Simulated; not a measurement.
## SmFeAsO: single-point calculation (part 1 of 2)

System: SmFeAsO (P4/nmm, 8 atoms in the cell).
Method: DFT PBE+U, scalar-relativistic, plane waves, PAW, Ueff = 6 eV on Sm f; Ueff = 4 eV on Fe d.

The run did not end well. Figures and captions count atoms from 1; the log counts them from 0 in places.

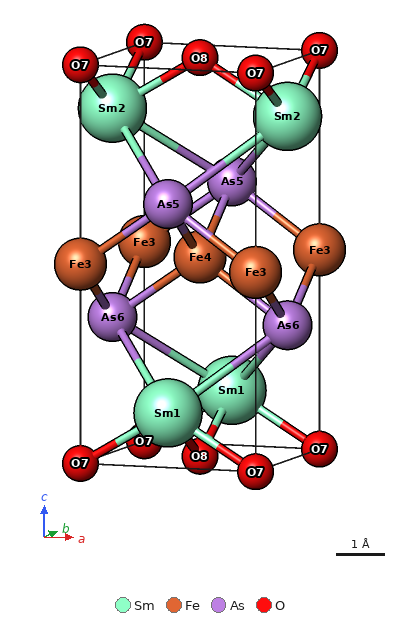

Figure 1. The structure as given in the input (ball-and-stick view of the cell of the calculation, seen slightly off an axis; atoms are numbered from 1 in the order of the input). An atom can appear more than once, as a periodic image.

**Input**
```yaml
crystal:
  lattice:
    - [3.937, 0.0, 0.0]
    - [0.0, 3.937, 0.0]
    - [0.0, 0.0, 8.491]
  atoms:
    - { symbol: Sm, position: [0.5, 0.0, 0.1371], spin: 6.0 }
    - { symbol: Sm, position: [0.0, 0.5, 0.8629], spin: 6.0 }
    - { symbol: Fe, position: [0.0, 0.0, 0.5], spin: 5.0 }
    - { symbol: Fe, position: [0.5, 0.5, 0.5], spin: 5.0 }
    - { symbol: As, position: [0.5, 0.0, 0.661] }
    - { symbol: As, position: [0.0, 0.5, 0.339] }
    - { symbol: O, position: [0.0, 0.0, 0.0] }
    - { symbol: O, position: [0.5, 0.5, 0.0] }
basis:
  ecutwfc: 420
  ecutrho_ratio: 4
kpoints:
  mp_grid: { grid: [4, 4, 2] }
hamiltonian:
  xc: pbe
  hubbard:
    sites:
      - { species: Sm, l: f, u_eff: 6.0 }
      - { species: Fe, l: d, u_eff: 4.0 }
scf:
  occupations: { method: gaussian, width: 0.05 }
output:
  forces: true
  stress: true
  eigenvalues: true
  populations: true
  hubbard: { sites: [{ species: Sm, l: f }, { species: Fe, l: d }] }
magnetization:
  spin_polarized: true
```

Launch command:
```bash
dft run input.yaml --threads 4 --pin off --max-ram 10240MiB --backend cpu --events-out ev --progress --plain --runs-dir out
```

**Output**
```
Sm: projections on atomic orbitals take those of the free atom [Kr 4d10] 4f6 5s2 5p6 5d0 6s2, of charge +0.00 (hamiltonian.pseudopotentials.projection_atoms); the dataset's partial waves leave at most 1.0e-3 of an orbital's norm unspanned inside its sphere
Fe: projections on atomic orbitals take those of the free atom [Ne] 3s2 3p6 3d6 4s2, of charge +0.00 (hamiltonian.pseudopotentials.projection_atoms); the dataset's partial waves leave at most 1.1e-6 of an orbital's norm unspanned inside its sphere
As: projections on atomic orbitals take those of the free atom [Ar] 3d10 4s2 4p3, of charge +0.00 (hamiltonian.pseudopotentials.projection_atoms); the dataset's partial waves leave at most 1.7e-6 of an orbital's norm unspanned inside its sphere
O: projections on atomic orbitals take those of the free atom [He] 2s2 2p4, of charge +0.00 (hamiltonian.pseudopotentials.projection_atoms); the dataset's partial waves leave at most 1.9e-8 of an orbital's norm unspanned inside its sphere
Engine: dft, x86_64-unknown-linux-gnu
Pseudopotentials: kind: paw
Pseudopotential: Sm, paw, valence charge 16, recommended cutoff 420 eV (normal), Sm.paw
Pseudopotential: Fe, paw, valence charge 16, recommended cutoff 420 eV (normal), Fe.paw
Pseudopotential: As, paw, valence charge 15, recommended cutoff 420 eV (normal), As.paw
Pseudopotential: O, paw, valence charge 6, recommended cutoff 420 eV (normal), O.paw
Functional definition: PBE
  parameter kappa = 0.804
  parameter beta = 0.06672455060314922
  exchange = pbe_x(kappa = kappa, mu = beta*pi^2/3)
  correlation = pbe_c(beta = beta)
Crystal: 8 atoms, lattice volume = 131.610 Å³
Basis set: ecut = 420 eV, 2597 PW (Γ), exchange–correlation on 54×54×120 points (8 copies of the dense FFT grid, shifted against one another)
Bands: 77, of which v1, the nominal top of the filled ones, is band 53 counted from 1 (52 counted from 0)
Symmetry: 16 space group operations
Space group: P4/nmm (ITA 129), of the structure as read, at distance tolerance 5.1e-5 Å
Magnetic group: BNS 129.411 (UNI 1071), of the structure as read, at distance tolerance 5.1e-5 Å
k-points: 12 of 32
Non-local potential: Sm, projectors of the file, l = 0: 3, l = 1: 2, l = 2: 2, l = 3: 3
Non-local potential: Fe, projectors of the file, l = 0: 3, l = 1: 2, l = 2: 3, l = 3: 1
Non-local potential: As, projectors of the file, l = 0: 2, l = 1: 2, l = 2: 3, l = 3: 1
Non-local potential: O, projectors of the file, l = 0: 2, l = 1: 2, l = 2: 1
PAW form: soft (Blöchl's): semilocal exchange-correlation on the pseudo side does not see the compensation charge
PAW one-centre angular grid: Sm, 590 points (default); XC on 64 Gauss nodes
PAW one-centre angular grid: Fe, 590 points (default); XC on 64 Gauss nodes
PAW one-centre angular grid: As, 590 points (default); XC on 64 Gauss nodes
PAW one-centre angular grid: O, 110 points (default); XC on 64 Gauss nodes
Initial density: superposition of atomic densities (chi_scale 0.1, normalization cell, long waves kept (reshape's long-wave potential 0.41 eV rms))
Starting moments: Σ|m| = 22 μB on 4 of 8 sites
Initial wavefunctions: pseudopotential atomic-orbital guess
Functional: x = pbe(κ = 0.804, μ = 0.2195149727645171), c = pbe(β = 0.06672455060314922)
```

Time and hardware: the PBE+U single point behind this (8 atoms in its input) was stopped at its time limit after 58 min of wall time on 4 threads of AMD EPYC (Zen 3), with a peak memory of 1.6 GiB. The host was shared, so the time is rough. The program was a development build.
